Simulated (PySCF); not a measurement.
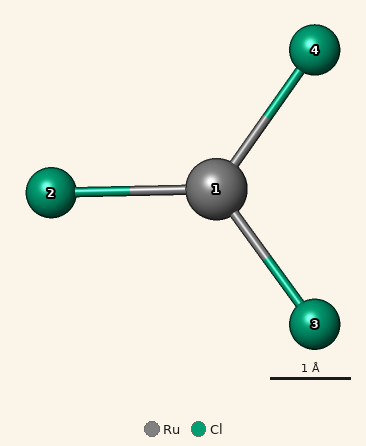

Fig. 1: The structure (ball-and-stick view, seen at a tilt; atoms are numbered from 1 in the order of the input). Sticks mark near contacts.

Frequency calculation of RuCl₃ (charge +1)

- system: RuCl₃, charge +1
- method: RKS-based B3LYP, Ru def2-SVP with ECP28, Cl def2-SVP; non-relativistic Hamiltonian with a scalar-relativistic core potential; density fitting (PySCF 2.14.0)

### Input
```python
from pyscf import gto, scf, dft
mol = gto.M(atom='''
Ru     0.067984    -0.000002    -0.000931
Cl     2.192089    -0.000052    -0.030025
Cl    -1.195062     1.736193     0.016361
Cl    -1.195144    -1.736136     0.016377''',
    basis={'Ru': 'def2-SVP', 'Cl': 'def2-SVP'},
    ecp={'Ru': 'def2-SVP'},
    charge=1, spin=0)
mf = dft.RKS(mol, xc='B3LYP')
mf.grids.atom_grid = (75, 302)
aux = {'Ru': 'def2-universal-JKFIT', 'Cl': 'def2-universal-JKFIT'}
mf = mf.density_fit(auxbasis=aux)
mf.conv_tol = 1e-09
mf.diis_space = 10
mf.max_cycle = 60
mf.verbose = 4
mf.kernel()
```

The script is an equivalent of the set-up of the self-consistent field. The run itself was carried out by a driver, which started from the orbitals of the step before it where there was one and computed the further properties.

Machine: 2 threads of Arm Neoverse N1, 98 GiB of memory available, shared host.

Launched with:
```bash
OMP_NUM_THREADS=2 python axn.py task.json out
```

### The program's output
```
init E= -1474.80942022012
  HOMO = -0.492913639916137  LUMO = -0.433533486045441  gap/eV = 1.61582
cycle= 1 E= -1474.80942022014  delta_E= -2.09e-11  |g|= 4.42e-06  |ddm|= 1.75e-05
  HOMO = -0.49291273650114  LUMO = -0.433532371448687  gap/eV = 1.61582
Extra cycle  E= -1474.80942022007  delta_E= 7.14e-11  |g|= 1.87e-05  |ddm|= 2.49e-05
converged SCF energy = -1474.80942022007
```

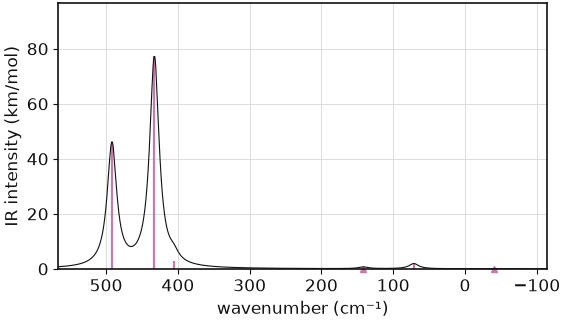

Fig. 2: Harmonic infrared spectrum, unscaled: sticks (degenerate modes added up, dark ones marked on the axis) with a Lorentzian envelope of 16 cm⁻¹ full width, scaled to the tallest stick; imaginary modes are drawn at negative wavenumbers. 6 modes from 40i to 492 cm⁻¹, 1 imaginary beyond 8i (40i cm⁻¹): not a clean minimum; so soft a mode can be a shallow saddle, an incomplete relaxation or noise of the force constants. The strongest line is at 433 cm⁻¹ (77 km/mol). All modes, in cm⁻¹ (km/mol): 40i (0.1), 71 (1.9), 142 (0.6), 406 (2.7), 433 (77), 492 (45).

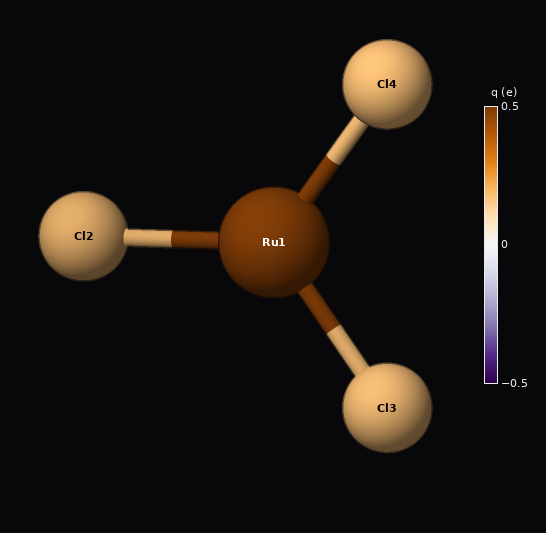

Fig. 3: Mulliken charges, as the colour of each atom (ball-and-stick view, seen at a tilt; atoms are numbered from 1 in the order of the input). By element: Ru +0.48 and Cl +0.17 to +0.18 e.

### Results in brief

- outcome: converged
- total energy: −1474.809420 hartree
- HOMO: −13.41 eV
- LUMO: −11.80 eV
- zero-point energy: 0.003515 hartree
- wavenumbers, lowest and highest: 40i and 492 cm⁻¹
- wall time: 60 s (CPU time 1.7 min)
- peak memory: 1 GiB

### Notes

The run takes a singlet; with an open-shell metal another spin state may lie lower.
